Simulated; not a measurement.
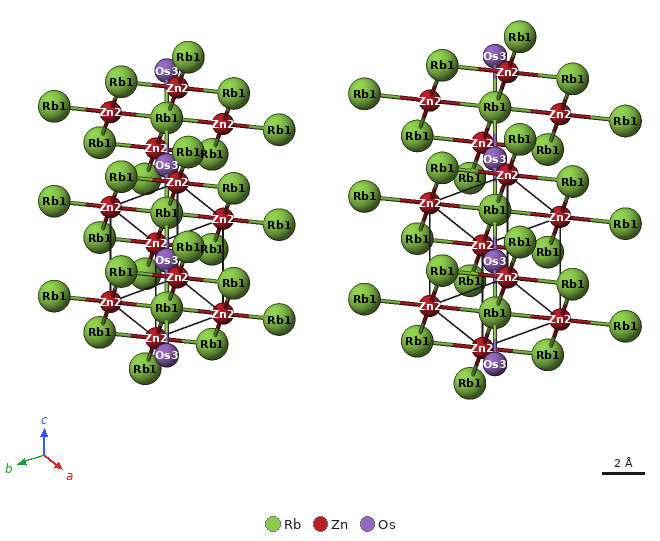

Two geometries of solid RbZnOs (a generated structure, set up in P4/mmm) (coarse preliminary run), drawn at one scale. One is the start of a relaxation, the other its converged end. The picture is a ball-and-stick view of the cell of the calculation, repeated 1 × 1 × 2 with one cell outlined, seen from a free direction.

Level of theory: DFT PBE, scalar-relativistic, plane waves, PAW. Set-up: plane-wave cutoff 420 eV; k-point mesh 4 × 4 × 4; occupations gaussian; smearing width 0.1 eV; no spin polarisation; cell and atoms relaxed; force threshold 0.04 eV/Å; at most 70 steps.

> Which one is relaxed?

The right one is the relaxed one. Over 5 accepted moves (7 points after the start) the energy falls by 0.384 eV per cell of the calculation. All forces vanish by symmetry, so only the cell relaxes. Pressure: 4.20 GPa at the start and 0.02 GPa at the end. The SCF was repeated twice at an unchanged geometry on a basis and grid sized afresh for the cell, which shifted the energy by 22.3 meV per cell of the calculation at most. No atom moves by more than 0.005 Å relative to the cell. Cell: a = b 3.930 → 4.560 Å (+16.0 %), c 5.478 → 5.926 Å (+8.2 %). Volume +45.7 %. Among the contacts that change: Rb1–Zn2 2.779 → 3.225 Å, Rb1–Os3 2.739 → 2.963 Å. The space group stays P4/mmm (No. 123). Cost: 23 s on 1 thread of Arm Neoverse V2, with other jobs on the host, peak memory 0.4 GiB.

Limits of the set-up: the k-point mesh may be coarse for a cell with partly filled bands.
